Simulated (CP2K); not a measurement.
**C5H6O2 (furfuryl alcohol): PM3**

What is the vertical electron affinity of C5H6O2 (furfuryl alcohol) at PM3? 

Program for the calculation: CP2K 2026.2.

## (1) Starting point

C5H6O2 has 13 atoms, charge 0, and is taken as a singlet. As SMILES, `OCc1ccco1`. Geometry: relaxed at GFN2-xTB. This is one conformer, not always the lowest.

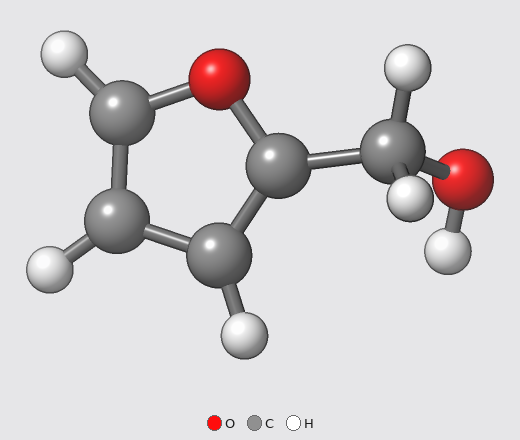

The structure, seen from a chosen angle (oxygen red, carbon grey, hydrogen white).

## (2) Energy and forces at PM3

The input, qs.inp:

```
&GLOBAL
   PROJECT qs
   RUN_TYPE ENERGY_FORCE
   PRINT_LEVEL MEDIUM
&END GLOBAL

&FORCE_EVAL
   METHOD QS
   &DFT
      CHARGE 0
      MULTIPLICITY 1
      &QS
         METHOD PM3
         EPS_DEFAULT 1.0E-10
         &SE
            &COULOMB
               CUTOFF [angstrom] 50
               RC_RANGE [angstrom] 0
            &END COULOMB
            &EXCHANGE
               CUTOFF [angstrom] 50
               RC_RANGE [angstrom] 0
            &END EXCHANGE
         &END SE
      &END QS
      &POISSON
         PERIODIC NONE
         POISSON_SOLVER ANALYTIC
      &END POISSON
      ! SCF settings
      &SCF
         SCF_GUESS ATOMIC
         EPS_SCF 1.0E-07
         MAX_SCF 80
         ADDED_MOS 2
         &DIAGONALIZATION
            ALGORITHM STANDARD
         &END DIAGONALIZATION
         &MIXING
            METHOD DIRECT_P_MIXING
            ALPHA 0.4
         &END MIXING
      &END SCF
      ! extra output
      &PRINT
         &MOMENTS
            PERIODIC F
            REFERENCE COM
            MAX_MOMENT 1
         &END MOMENTS
         &MO ON
            ENERGIES T
            OCCUPATION_NUMBERS T
            NDIGITS 6
            &EACH
               QS_SCF 0
            &END EACH
            ADD_LAST NUMERIC
         &END MO
         &HIRSHFELD OFF
         &END HIRSHFELD
      &END PRINT
   &END DFT
   ! structure
   &SUBSYS
      &CELL
         ABC [angstrom] 21 20.7 19.6
         PERIODIC NONE
      &END CELL
      &COORD
         O     -2.263860     1.155720    -0.135140
         C     -0.980200     1.269990    -0.713530
         C      0.001560     0.294510    -0.144400
         C      0.117860    -1.057560    -0.302350
         C      1.205100    -1.458840     0.511000
         C      1.664880    -0.323260     1.100680
         O      0.942710     0.739020     0.712390
         H     -2.567390     0.245600    -0.225420
         H     -1.042940     1.135390    -1.804020
         H     -0.646230     2.286200    -0.496040
         H     -0.485760    -1.688150    -0.923960
         H      1.585710    -2.451940     0.633300
         H      2.468570    -0.146680     1.787490
      &END COORD
      &TOPOLOGY
         &CENTER_COORDINATES
         &END CENTER_COORDINATES
      &END TOPOLOGY
   &END SUBSYS
   &PRINT
      &FORCES ON
      &END FORCES
   &END PRINT
&END FORCE_EVAL
```

On the command line:

```
$ OMP_NUM_THREADS=1 cp2k.psmp -i qs.inp > qs.out 2>&1
```

Output:

```text
CP2K| version string:                                       CP2K version 2026.2
[...]
 GLOBAL| Method name                                                        CP2K
[...]
 GLOBAL| Run type                                                   ENERGY_FORCE
[...]
                             - Atoms:                                         13
[...]
                             - Spherical basis functions:                     34
[...]
 Number of electrons:                                                         38
[...]
     1 P_Mix/Diag. 0.40E+00    0.0     0.77309169       -36.0517913198 -3.61E+01
[...]
    18 DIIS/Diag.  0.60E-07    0.0     0.00000006       -46.7136859785  7.11E-14
  *** SCF run converged in    18 steps ***
  Core-core repulsion energy [eV]:                           3627.73891214424884
  Core Hamiltonian energy [eV]:                             -1998.73751294121394
  Two-electron integral energy [eV]:                        -5800.29087943667491
  Electronic energy [eV]:                                   -4898.88295265955185
  Total energy [eV]:                                        -1271.14404051530255
  Atomic reference energy [eV]:                              1269.04796317165665
  Heat of formation [kcal/mol]:                               -48.33669567221668
[...]
 SE_DIPOLE| Moment [Debye]         -0.75116603       1.16387271       0.59746284
 SE_DIPOLE| Derivative [a.u.]       0.00000000       0.00000000       0.00000000
 ENERGY| Total FORCE_EVAL ( QS ) energy [hartree]            -46.713685978489337
 FORCES| Atomic forces [hartree/bohr]
 FORCES|   Atom     x               y               z               |f|
 FORCES|      1  2.35217677E-03 -8.28874304E-03 -2.79269371E-03   9.05732493E-03
 FORCES|      2 -4.51464147E-03 -1.07296535E-02  6.44167063E-03   1.33042314E-02
 FORCES|      3 -3.47392282E-02  8.80302903E-03 -2.35096140E-02   4.28603458E-02
 FORCES|      4 -1.26081459E-02 -1.25721917E-02 -1.36188913E-02   2.24165016E-02
 FORCES|      5  4.39591839E-03 -2.12382316E-02 -3.88539063E-04   2.16918773E-02
 FORCES|      6  2.64451115E-02 -8.54710404E-03  1.96497038E-02   3.40368590E-02
 FORCES|      7  9.14237229E-03  4.32229782E-02  1.59017595E-02   4.69539644E-02
 FORCES|      8  8.11054526E-03  1.33128712E-02 -2.62225757E-05   1.55889118E-02
 FORCES|      9  5.47354897E-05 -3.33423849E-04 -3.77739630E-03   3.79247811E-03
 FORCES|     10 -3.32959767E-03  9.47033000E-03  6.99795348E-04   1.00629561E-02
 FORCES|     11 -5.69492763E-03 -7.05750454E-03 -5.85567838E-03   1.07948849E-02
 FORCES|     12  3.26842123E-03 -1.08549864E-02  6.64718275E-04   1.13558424E-02
 FORCES|     13  7.11725985E-03  4.81263021E-03  6.61138771E-03   1.08409983E-02
[...]
```

It took 1.7 s on 1 thread of AMD EPYC, shared host; peak memory 0.19 GiB.

## (3) The doublet anion at the same level

The input, mol.inp:

```
&GLOBAL
 PROJECT mol
 RUN_TYPE ENERGY_FORCE
 PRINT_LEVEL MEDIUM
&END GLOBAL

&FORCE_EVAL
 METHOD Quickstep
 &DFT
  CHARGE -1
  MULTIPLICITY 2
  UKS T
  &QS
   METHOD PM3
   EPS_DEFAULT 1.0E-10
   &SE
    &COULOMB
     CUTOFF [angstrom] 50
     RC_RANGE [angstrom] 0
    &END COULOMB
    &EXCHANGE
     CUTOFF [angstrom] 50
     RC_RANGE [angstrom] 0
    &END EXCHANGE
   &END SE
  &END QS
  &POISSON
   PERIODIC NONE
   POISSON_SOLVER ANALYTIC
  &END POISSON
  &SCF
   SCF_GUESS ATOMIC
   EPS_SCF 1.0E-07
   MAX_SCF 150
   &DIAGONALIZATION
    ALGORITHM STANDARD
   &END DIAGONALIZATION
   &MIXING
    METHOD DIRECT_P_MIXING
    ALPHA 0.4
   &END MIXING
  &END SCF
  &PRINT
   &MOMENTS
    PERIODIC F
    REFERENCE COM
    MAX_MOMENT 1
   &END MOMENTS
   &MO ON
    ENERGIES T
    OCCUPATION_NUMBERS T
    NDIGITS 6
    &EACH
     QS_SCF 0
    &END EACH
    ADD_LAST NUMERIC
   &END MO
   &HIRSHFELD OFF
   &END HIRSHFELD
  &END PRINT
 &END DFT
 &SUBSYS
  &CELL
   ABC 21 20.7 19.6
   PERIODIC NONE
  &END CELL
  &COORD
   O     -2.263860     1.155720    -0.135140
   C     -0.980200     1.269990    -0.713530
   C      0.001560     0.294510    -0.144400
   C      0.117860    -1.057560    -0.302350
   C      1.205100    -1.458840     0.511000
   C      1.664880    -0.323260     1.100680
   O      0.942710     0.739020     0.712390
   H     -2.567390     0.245600    -0.225420
   H     -1.042940     1.135390    -1.804020
   H     -0.646230     2.286200    -0.496040
   H     -0.485760    -1.688150    -0.923960
   H      1.585710    -2.451940     0.633300
   H      2.468570    -0.146680     1.787490
  &END COORD
  &TOPOLOGY
   &CENTER_COORDINATES
   &END CENTER_COORDINATES
  &END TOPOLOGY
 &END SUBSYS
 &PRINT
  &FORCES ON
  &END FORCES
 &END PRINT
&END FORCE_EVAL
```

On the command line:

```
$ OMP_NUM_THREADS=1 cp2k.psmp -i mol.inp > mol.out 2>&1
```

Output:

```text
CP2K| version string:                                       CP2K version 2026.2
[...]
 GLOBAL| Method name                                                        CP2K
[...]
 GLOBAL| Run type                                                   ENERGY_FORCE
[...]
                             - Atoms:                                         13
[...]
                             - Spherical basis functions:                     34
[...]
 Number of electrons:                                                         20
[...]
     1 P_Mix/Diag. 0.40E+00    0.0     0.41656390       -36.2925220379 -3.63E+01
[...]
    47 DIIS/Diag.  0.83E-07    0.0     0.00000010       -46.7103657667 -3.98E-13
  *** SCF run converged in    47 steps ***
  Core-core repulsion energy [eV]:                           3627.73891214424884
  Core Hamiltonian energy [eV]:                             -2030.06472519724025
  Two-electron integral energy [eV]:                        -5737.45575981001912
  Electronic energy [eV]:                                   -4898.79260510224958
  Total energy [eV]:                                        -1271.05369295800097
  Atomic reference energy [eV]:                              1269.04796317165665
  Heat of formation [kcal/mol]:                               -46.25323134049530
[...]
 SE_DIPOLE| Moment [Debye]          1.85044982      -0.64895155       1.17489750
 SE_DIPOLE| Derivative [a.u.]       0.00000000       0.00000000       0.00000000
 ENERGY| Total FORCE_EVAL ( QS ) energy [hartree]            -46.710365766706900
 FORCES| Atomic forces [hartree/bohr]
 FORCES|   Atom     x               y               z               |f|
 FORCES|      1 -1.26902721E-02 -5.30103516E-03 -4.06613083E-03   1.43414574E-02
 FORCES|      2  1.76587876E-02 -2.31591927E-02  1.47316462E-02   3.26374384E-02
 FORCES|      3 -6.31956262E-02  4.47445493E-02 -4.69402620E-02   9.05491582E-02
 FORCES|      4  6.92222579E-03 -6.19159668E-02 -5.36833627E-03   6.25325771E-02
 FORCES|      5 -2.51177884E-02 -4.28943603E-02 -2.85409545E-02   5.73185443E-02
 FORCES|      6  5.33076342E-02 -5.08459073E-03  4.18728596E-02   6.79771528E-02
 FORCES|      7  1.62017266E-02  8.16378105E-02  2.98504283E-02   8.84210163E-02
 FORCES|      8  1.19602339E-02  1.26196077E-02  2.12510912E-03   1.75162148E-02
 FORCES|      9 -2.83278023E-03  3.54476895E-04 -4.53887217E-03   5.36205728E-03
 FORCES|     10 -4.15650878E-03  9.13763215E-03  5.05620570E-04   1.00512954E-02
 FORCES|     11 -4.51936655E-03 -5.24190803E-03 -4.63393492E-03   8.32920324E-03
 FORCES|     12  2.73881927E-03 -8.76378201E-03  5.66578523E-04   9.19924005E-03
 FORCES|     13  3.72291486E-03  3.86675922E-03  4.43624842E-03   6.96363568E-03
[...]
```

It took 2.2 s on 1 thread of AMD EPYC, shared host; peak memory 0.18 GiB.

## (4) What came out

Level: PM3.

| quantity | value |
| --- | --- |
| singlet C5H6O2: total energy | -46.71369 Eh |
| singlet C5H6O2: dipole moment | 1.51 D |
| singlet C5H6O2: HOMO energy | -9.48 eV |
| singlet C5H6O2: LUMO energy | 0.46 eV |
| singlet C5H6O2: HOMO–LUMO gap | 9.95 eV |
| singlet C5H6O2: heat of formation at this unrelaxed shape | -48.3 kcal/mol |
| singlet C5H6O2: largest force on an atom | 2.414 eV/Å |
| doublet anion: total energy | -46.71037 Eh |
| doublet anion: HOMO energy (highest over α and β) | -0.25 eV |
| doublet anion: heat of formation at this unrelaxed shape | -46.3 kcal/mol |
| doublet anion: largest force on an atom | 4.656 eV/Å |
| vertical electron affinity (to the doublet anion) | -0.090 eV |

The anion lies 0.09 eV (2.1 kcal/mol) above the neutral: the electron isn't bound at this level. The largest force (singlet C5H6O2) is 2.41 eV/Å: the shape isn't a stationary point for this species at this level.
